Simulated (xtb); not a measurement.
# C3H8O2 (1,2-propanediol): GFN2-xTB

What is the energy change on altering one bond length of C3H8O2 (1,2-propanediol) at GFN2-xTB? 

Program for the calculation: xtb 6.7.1 later snapshot.

9 further runs of the same task are left out: 9 set aside as unsound or not needed.

### 1 The molecule

C3H8O2 has 13 atoms, charge 0, and is taken as a singlet. As SMILES, `CC(O)CO`. The coordinates come from a GFN2-xTB relaxation. This is one conformer, not always the lowest.

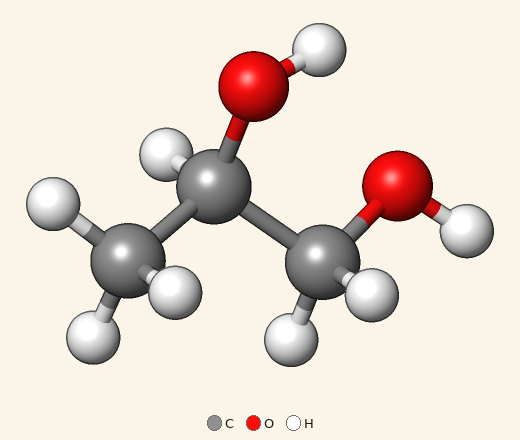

Viewed from a chosen angle; carbon grey, oxygen red, hydrogen white.

### 2 Energy and gradient at GFN2-xTB

geom.xyz reads:

```xyz
13
start
C     -1.45549     0.47971     0.60026
C     -0.11395     0.53726    -0.11794
O      0.76472     1.33230     0.64244
C      0.47891    -0.86437    -0.31010
O      1.72256    -0.71102    -0.96839
H     -1.83481     1.48863     0.73103
H     -1.32736     0.03068     1.58156
H     -2.17022    -0.10212     0.02582
H     -0.24390     0.98626    -1.11693
H      1.64677     1.21416     0.26835
H      0.62028    -1.33600     0.67190
H     -0.20699    -1.47858    -0.90722
H      2.11948    -1.57692    -1.10078
```

Started as:

```sh
$ xtb -u 0 --grad -- geom.xyz > run.log
```

What it wrote (excerpt; [...] marks lines left out):

```text
* xtb version 6.7.1
[...]
          :  # basis functions                  28          :
[...]
          :  # electrons                        32          :
[...]
          :  Hamiltonian                  GFN2-xTB          :
[...]
          :  net charge                          0          :
          :  unpaired electrons                  0          :
[...]
   *** convergence criteria satisfied after 10 iterations ***
[...]
         ::                     SUMMARY                     ::
         :::::::::::::::::::::::::::::::::::::::::::::::::::::
         :: total energy             -18.618908059983 Eh    ::
         :: gradient norm              0.000727685269 Eh/a0 ::
         :: HOMO-LUMO gap             11.589494903039 eV    ::
         ::.................................................::
         :: SCC energy               -18.791756220382 Eh    ::
         :: -> isotropic ES            0.049375937043 Eh    ::
         :: -> anisotropic ES          0.002084236204 Eh    ::
         :: -> anisotropic XC          0.000528259114 Eh    ::
         :: -> dispersion             -0.005939343170 Eh    ::
         :: repulsion energy           0.172848160398 Eh    ::
         :: add. restraining           0.000000000000 Eh    ::
         :: total charge               0.000000000000 e     ::
         :::::::::::::::::::::::::::::::::::::::::::::::::::::
[...]
        16        2.0000           -0.4028533             -10.9622 (HOMO)
        17                          0.0230528               0.6273 (LUMO)
[...]
     #   Z          covCN         q      C6AA      α(0)
     1   6          3.754    -0.119    22.844     6.815
     2   6          3.723     0.118    18.753     6.184
     3   8          1.656    -0.443    21.692     6.287
     4   6          3.674     0.071    19.624     6.348
     5   8          1.655    -0.447    21.786     6.301
     6   1          0.925     0.062     2.172     2.304
     7   1          0.925     0.053     2.277     2.360
     8   1          0.925     0.039     2.462     2.454
     9   1          0.923     0.025     2.658     2.550
    10   1          0.805     0.304     0.710     1.324
    11   1          0.923     0.028     2.609     2.526
    12   1          0.924     0.019     2.755     2.596
    13   1          0.805     0.290     0.752     1.362
[...]
     #   Z sym  total        # sym  WBO       # sym  WBO       # sym  WBO
 ---------------------------------------------------------------------------
     1   6      3.994 --     2      1.006     8      0.987     7      0.985
                             6      0.984
     2   6      3.963 --     1      1.006     3      0.998     4      0.982
                             9      0.959
     3   8      1.958 --     2      0.998    10      0.888
     4   6      3.954 --     5      0.992     2      0.982    12      0.972
                            11      0.971
     5   8      1.951 --     4      0.992    13      0.902
     6   1      0.996 --     1      0.984
     7   1      0.997 --     1      0.985
     8   1      0.998 --     1      0.987
     9   1      0.999 --     2      0.959
    10   1      0.908 --     3      0.888
[...]
molecular dipole:
                 x           y           z       tot (Debye)
 q only:       -0.118      -0.690      -0.172
   full:       -0.021      -1.067      -0.331       2.839
molecular quadrupole (traceless):
[...]
          | TOTAL ENERGY              -18.618908059983 Eh   |
          | GRADIENT NORM               0.000727685269 Eh/α |
          | HOMO-LUMO GAP              11.589494903039 eV   |
           -------------------------------------------------
[...]
```

Standard error:

```text
normal termination of xtb
```

Run time: 0.017 s. Hardware: 1 thread of Arm Neoverse V2, shared host.

### 3 The distorted shape at the same level

.CHRG reads:

```
0
```

.UHF reads:

```
0
```

struc.xyz reads:

```xyz
13
start
C     -1.568582     0.856999    -0.185309
C     -0.227042     0.914549    -0.903509
O      0.651628     1.709589    -0.143129
C      0.365818    -0.487081    -1.095669
O      1.609468    -0.333731    -1.753959
H     -1.947902     1.865919    -0.054539
H     -1.440452     0.407969     0.795991
H     -2.283312     0.275169    -0.759749
H     -0.356992     1.363549    -1.902499
H      1.533678     1.591449    -0.517219
H      0.620280    -1.336000     0.671900
H     -0.320082    -1.101291    -1.692789
H      2.006388    -1.199631    -1.886349
```

Started as:

```sh
$ xtb struc.xyz --grad --json | tee run.log
```

What it wrote (excerpt; [...] marks lines left out):

```text
* xtb version 6.7.1
[...]
          :  # basis functions                  28          :
[...]
          :  # electrons                        32          :
[...]
          :  Hamiltonian                  GFN2-xTB          :
[...]
          :  net charge                          0          :
          :  unpaired electrons                  0          :
[...]
   *** convergence criteria satisfied after 11 iterations ***
[...]
         ::                     SUMMARY                     ::
         :::::::::::::::::::::::::::::::::::::::::::::::::::::
         :: total energy             -18.513332714755 Eh    ::
         :: gradient norm              0.077231505957 Eh/a0 ::
         :: HOMO-LUMO gap              2.915749943400 eV    ::
         ::.................................................::
         :: SCC energy               -18.670336733497 Eh    ::
         :: -> isotropic ES            0.046290803739 Eh    ::
         :: -> anisotropic ES          0.002814231108 Eh    ::
         :: -> anisotropic XC          0.003156153139 Eh    ::
         :: -> dispersion             -0.006761346166 Eh    ::
         :: repulsion energy           0.157004018742 Eh    ::
         :: add. restraining           0.000000000000 Eh    ::
         :: total charge              -0.000000000000 e     ::
         :::::::::::::::::::::::::::::::::::::::::::::::::::::
[...]
        16        2.0000           -0.3914116             -10.6509 (HOMO)
        17                         -0.2842597              -7.7351 (LUMO)
[...]
molecular dipole:
                 x           y           z       tot (Debye)
 q only:       -0.138      -0.364      -0.691
   full:        0.002      -0.727      -0.919       2.980
molecular quadrupole (traceless):
[...]
          | TOTAL ENERGY              -18.513332714755 Eh   |
          | GRADIENT NORM               0.077231505957 Eh/α |
          | HOMO-LUMO GAP               2.915749943400 eV   |
           -------------------------------------------------
[...]
```

Standard error:

```text
normal termination of xtb
```

Wall time 0.021 s (1 thread of Arm Neoverse V2, shared host).

### 4 Results

At GFN2-xTB:

| quantity | value |
| --- | --- |
| first shape: total energy | -18.61891 Eh |
| first shape: dipole moment | 2.84 D |
| first shape: HOMO energy | -10.96 eV |
| first shape: LUMO energy | 0.63 eV |
| first shape: HOMO–LUMO gap | 11.59 eV |
| first shape: dispersion energy | -15.59 kJ/mol |
| first shape: largest force on an atom | 0.025 eV/Å |
| first shape: mean polarisability (D4 model) | 49.4 bohr³ |
| distorted shape: total energy | -18.51333 Eh |
| distorted shape: dipole moment | 2.98 D |
| distorted shape: HOMO energy | -10.65 eV |
| distorted shape: LUMO energy | -7.74 eV |
| distorted shape: HOMO–LUMO gap | 2.92 eV |
| distorted shape: dispersion energy | -17.75 kJ/mol |
| distorted shape: largest force on an atom | 3.210 eV/Å |
| distorted shape: mean polarisability (D4 model) | 55.6 bohr³ |
| energy change with the C4–H11 bond stretched from 1.099 to 1.977 Å | 2.873 eV |

**Reading.** With the C4–H11 bond stretched from 1.099 to 1.977 Å the energy rises by 2.87 eV (66 kcal/mol).
